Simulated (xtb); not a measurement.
CH8B2: geometry relaxation (part 1 of 3)

The run: geometry relaxation of CH8B2 (diborane mono Me). Method and program: GFN1-xTB (xtb 6.7.1).

The geometry comes from this level: GFN2-xTB.

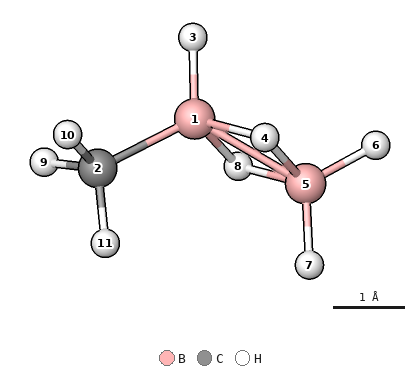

The input geometry (ball-and-stick view, seen at a tilt; atoms are numbered from 1 in the order of the input). Bond lengths as drawn: B–B 1.82 Å, B–C 1.60 Å, B–H 1.17 to 1.33 Å and C–H 1.09 Å.

### Summary

- outcome: converged
- electrons treated: 18
- total energy: −9.150175 hartree
- dispersion energy: −0.002572 hartree
- basis functions: 28
- HOMO: −12.24 eV
- LUMO: −6.07 eV
- zero-point energy: 0.088602 hartree
- dipole moment: 0.74 D
- wavenumbers, lowest and highest: 148 and 3073 cm⁻¹
- hardware: 1 thread of Intel Xeon (Granite Rapids), 16 GiB of memory available, shared host
- peak memory: 0.068 GiB

### Input file (start.xyz)
```
11
CH8B2
B     -0.37632000     0.46542000     0.01647000
C     -0.99374000    -0.83368000     0.71175000
H     -1.03445000     1.44094000    -0.00615000
H      0.84469000     0.74531000     0.47188000
B      1.28243000     0.47871000    -0.72467000
H      1.70833000     1.44999000    -1.22947000
H      1.96056000    -0.48034000    -0.71748000
H      0.10030000     0.20494000    -1.19817000
H     -1.91517000    -1.14375000     0.22134000
H     -1.25609000    -0.63939000     1.75094000
H     -0.32054000    -1.68815000     0.70357000
```

### File .CHRG
```
0
```

### File .UHF
```
0
```

Launched with:
```bash
xtb start.xyz --ohess vtight --gfn 1 | tee out.txt
```

### The program's output
```
* xtb version 6.7.1
   ID    Z sym.   atoms
    1    5 B      1, 5
    2    6 C      2
    3    1 H      3, 4, 6-11

           -------------------------------------------------
          |                Calculation Setup                |
           -------------------------------------------------

          program call               : xtb start.xyz --ohess vtight --gfn 1
          coordinate file            : start.xyz
          omp threads                :                     1

           -------------------------------------------------
          |                 G F N 1 - x T B                 |
           -------------------------------------------------

      * Hamiltonian:
        H0-scaling (s, p, d)           1.850000    2.250000    2.000000
        zeta-weighting                 0.000000
      * Dispersion:
        s8                             2.400000
        a1                             0.630000
        a2                             5.000000
        s9                             0.000000
      * Repulsion:
        kExp                           1.500000
        rExp                           1.000000
      * Coulomb:
        alpha                          2.000000
        third order                    atomic
        anisotropic                    false
      * Halogen bond correction:
        rad-scale                      1.300000
        damping                        0.440000

          ...................................................
          :                      SETUP                      :
          :.................................................:
          :  # basis functions                  28          :
          :  # atomic orbitals                  28          :
          :  # shells                           22          :
          :  # electrons                        18          :
          :  # halogen bonds                     0          :
          :  max. iterations                   250          :
          :  Hamiltonian                  GFN1-xTB          :
          :  restarted?                      false          :
          :  GBSA solvation                  false          :
          :  PC potential                    false          :
          :  electronic temp.          300.0000000     K    :
          :  accuracy                    1.0000000          :
          :  -> integral cutoff          0.2500000E+02      :
          :  -> integral neglect         0.1000000E-07      :
          :  -> SCF convergence          0.1000000E-05 Eh   :
          :  -> wf. convergence          0.2000000E-04 e    :
          :  Broyden damping             0.4000000          :
          :  net charge                          0          :
          :  unpaired electrons                  0          :
          ...................................................

 iter      E             dE          RMSdq      gap      omega  full diag
   1     -9.2608835 -0.926088E+01  0.812E+00    6.52       0.0  T
   2     -9.2692839 -0.840044E-02  0.487E+00    6.43       1.0  T
   3     -9.2701079 -0.823986E-03  0.775E-01    5.90       1.0  T
   4     -9.2723414 -0.223349E-02  0.338E-01    6.05       1.0  T
   5     -9.2726918 -0.350357E-03  0.702E-02    6.13       1.0  T
   6     -9.2727103 -0.185532E-04  0.548E-03    6.15       5.5  T
   7     -9.2727104 -0.118661E-06  0.422E-04    6.15      71.5  T
   8     -9.2727104 -0.110874E-08  0.108E-04    6.15     280.2  T
   9     -9.2727104 -0.245102E-10  0.479E-05    6.15     629.1  T

   *** convergence criteria satisfied after 9 iterations ***

         #    Occupation            Energy/Eh            Energy/eV
      -------------------------------------------------------------
         1        2.0000           -0.6249807             -17.0066
       ...           ...                  ...                  ...
         3        2.0000           -0.5427782             -14.7697
         4        2.0000           -0.5185166             -14.1096
         5        2.0000           -0.5138598             -13.9828
         6        2.0000           -0.4784240             -13.0186
         7        2.0000           -0.4728248             -12.8662
         8        2.0000           -0.4635296             -12.6133
         9        2.0000           -0.4484384             -12.2026 (HOMO)
        10                         -0.2224700              -6.0537 (LUMO)
        11                         -0.1252481              -3.4082
        12                         -0.0917167              -2.4957
        13                         -0.0811159              -2.2073
        14                         -0.0787652              -2.1433
       ...                                ...                  ...
        28                          0.5223456              14.2137
      -------------------------------------------------------------
                  HL-Gap            0.2259684 Eh            6.1489 eV
             Fermi-level           -0.3354542 Eh           -9.1282 eV

 SCC (total)                   0 d,  0 h,  0 min,  0.004 sec
 SCC setup                      ...        0 min,  0.000 sec (  1.303%)
 Dispersion                     ...        0 min,  0.000 sec (  0.632%)
 classical contributions        ...        0 min,  0.000 sec (  0.268%)
 integral evaluation            ...        0 min,  0.001 sec ( 24.094%)
 iterations                     ...        0 min,  0.001 sec ( 23.597%)
 molecular gradient             ...        0 min,  0.002 sec ( 48.400%)
 printout                       ...        0 min,  0.000 sec (  1.584%)

         :::::::::::::::::::::::::::::::::::::::::::::::::::::
         ::                     SUMMARY                     ::
         :::::::::::::::::::::::::::::::::::::::::::::::::::::
         :: total energy              -9.149238134962 Eh    ::
         :: gradient norm              0.021767902494 Eh/a0 ::
         :: HOMO-LUMO gap              6.148911838807 eV    ::
         ::.................................................::
         :: SCC energy                -9.272710424678 Eh    ::
         :: -> electrostatic           0.003113675037 Eh    ::
         :: repulsion energy           0.126037507079 Eh    ::
         :: dispersion energy         -0.002565217364 Eh    ::
         :: halogen bond corr.         0.000000000000 Eh    ::
         :: add. restraining           0.000000000000 Eh    ::
         :: total charge               0.000000000000 e     ::
         :::::::::::::::::::::::::::::::::::::::::::::::::::::

      -----------------------------------------------------------
     |                   =====================                   |
     |                        A N C O P T                        |
     |                   =====================                   |
     |               Approximate Normal Coordinate               |
     |                Rational Function Optimizer                |
      -----------------------------------------------------------
      -----------------------------------------------------------
     |                   =====================                   |
     |                        A N C O P T                        |
     |                   =====================                   |
     |               Approximate Normal Coordinate               |
     |                Rational Function Optimizer                |
      -----------------------------------------------------------

          ...................................................
          :                      SETUP                      :
          :.................................................:
          :   optimization level         verytight          :
          :   max. optcycles                   220          :
          :   ANC micro-cycles                  20          :
          :   degrees of freedom                27          :
          :.................................................:
          :   RF solver                   davidson          :
          :   write xtbopt.log                true          :
          :   linear?                        false          :
          :   energy convergence         0.1000000E-06 Eh   :
          :   grad. convergence          0.2000000E-03 Eh/α :
          :   maxmium RF displ.          1.0000000          :
          :   Hlow (freq-cutoff)         0.1000000E-01      :
          :   Hmax (freq-cutoff)         5.0000000          :
          :   S6 in model hess.         20.0000000          :
          ...................................................

generating ANC from exact Hessian ...
Using Lindh-Hessian (1995)
 Shifting diagonal of input Hessian by    6.1579788370161705E-003
 Lowest  eigenvalues of input Hessian
    0.000000    0.000000    0.000000    0.000000    0.000000    0.000000
    0.010000    0.011847    0.013039    0.025441    0.028935    0.042164
    0.044757    0.047932    0.049581    0.068333    0.069262    0.073146
 Highest eigenvalues
    0.727475    0.867500    0.888942    1.046499    1.071869    1.099490

........................................................................
.............................. CYCLE    1 ..............................
........................................................................

 iter      E             dE          RMSdq      gap      omega  full diag
   1     -9.2727104 -0.927271E+01  0.117E-05    6.15       0.0  T
   2     -9.2727104 -0.365930E-12  0.350E-06    6.15    8603.3  T
   3     -9.2727104 -0.177636E-13  0.104E-06    6.15   29006.5  T
     SCC iter.                  ...        0 min,  0.000 sec
     gradient                   ...        0 min,  0.002 sec
 * total energy  :    -9.1492381 Eh     change       -0.6265211E-11 Eh
   gradient norm :     0.0217679 Eh/α   predicted     0.0000000E+00 (-100.00%)
   displ. norm   :     0.1265225 α      lambda       -0.1413435E-02
   maximum displ.:     0.0905585 α      in ANC's #8, #4, #1, ...

........................................................................
.............................. CYCLE    2 ..............................
........................................................................

 iter      E             dE          RMSdq      gap      omega  full diag
   1     -9.2708039 -0.927080E+01  0.377E-02    6.19       0.0  T
   2     -9.2708084 -0.442432E-05  0.202E-02    6.19       1.5  T
   3     -9.2708087 -0.354935E-06  0.702E-03    6.19       4.3  T
   4     -9.2708087 -0.657152E-08  0.992E-04    6.19      30.4  T
   5     -9.2708087 -0.400122E-08  0.302E-04    6.19     100.0  T
   6     -9.2708087 -0.186336E-09  0.195E-05    6.19    1549.9  T
   7     -9.2708087 -0.213518E-11  0.916E-07    6.19   32932.1  T
     SCC iter.                  ...        0 min,  0.001 sec
     gradient                   ...        0 min,  0.002 sec
 * total energy  :    -9.1500744 Eh     change       -0.8362221E-03 Eh
   gradient norm :     0.0082164 Eh/α   predicted    -0.7180306E-03 ( -14.13%)
   displ. norm   :     0.0302479 α      lambda       -0.1471924E-03
   maximum displ.:     0.0163878 α      in ANC's #12, #1, #21, ...

........................................................................
.............................. CYCLE    3 ..............................
........................................................................

 iter      E             dE          RMSdq      gap      omega  full diag
   1     -9.2701648 -0.927016E+01  0.203E-02    6.18       0.0  T
   2     -9.2701663 -0.147068E-05  0.920E-03    6.18       3.3  T
   3     -9.2701663 -0.979389E-07  0.357E-03    6.18       8.5  T
   4     -9.2701663 -0.776630E-09  0.622E-04    6.18      48.5  T
   5     -9.2701664 -0.124674E-08  0.168E-04    6.18     179.9  T
   6     -9.2701664 -0.307310E-10  0.985E-06    6.18    3062.3  T
     SCC iter.                  ...        0 min,  0.000 sec
     gradient                   ...        0 min,  0.002 sec
 * total energy  :    -9.1501590 Eh     change       -0.8462722E-04 Eh
   gradient norm :     0.0027269 Eh/α   predicted    -0.7366402E-04 ( -12.95%)
   displ. norm   :     0.0174617 α      lambda       -0.2066094E-04
   maximum displ.:     0.0140076 α      in ANC's #1, #8, #13, ...

........................................................................
.............................. CYCLE    4 ..............................
........................................................................

 iter      E             dE          RMSdq      gap      omega  full diag
   1     -9.2700040 -0.927000E+01  0.121E-02    6.18       0.0  T
   2     -9.2700045 -0.480267E-06  0.468E-03    6.18       6.4  T
   3     -9.2700045 -0.181102E-07  0.183E-03    6.18      16.5  T
   4     -9.2700045 -0.416140E-09  0.333E-04    6.18      90.6  T
   5     -9.2700045 -0.241995E-09  0.570E-05    6.18     529.0  T
   6     -9.2700045 -0.359890E-11  0.347E-06    6.18    8686.3  T
     SCC iter.                  ...        0 min,  0.000 sec
     gradient                   ...        0 min,  0.002 sec
 * total energy  :    -9.1501720 Eh     change       -0.1302798E-04 Eh
   gradient norm :     0.0009863 Eh/α   predicted    -0.1033325E-04 ( -20.68%)
   displ. norm   :     0.0171329 α      lambda       -0.4341316E-05
   maximum displ.:     0.0122644 α      in ANC's #1, #8, #4, ...

........................................................................
.............................. CYCLE    5 ..............................
........................................................................
```

Cost: the xtb run behind this (11 atoms in its input) took 0.3 s on one thread of Intel Xeon 6975P-C (Granite Rapids). The machine was shared with other jobs, which can slow a run.
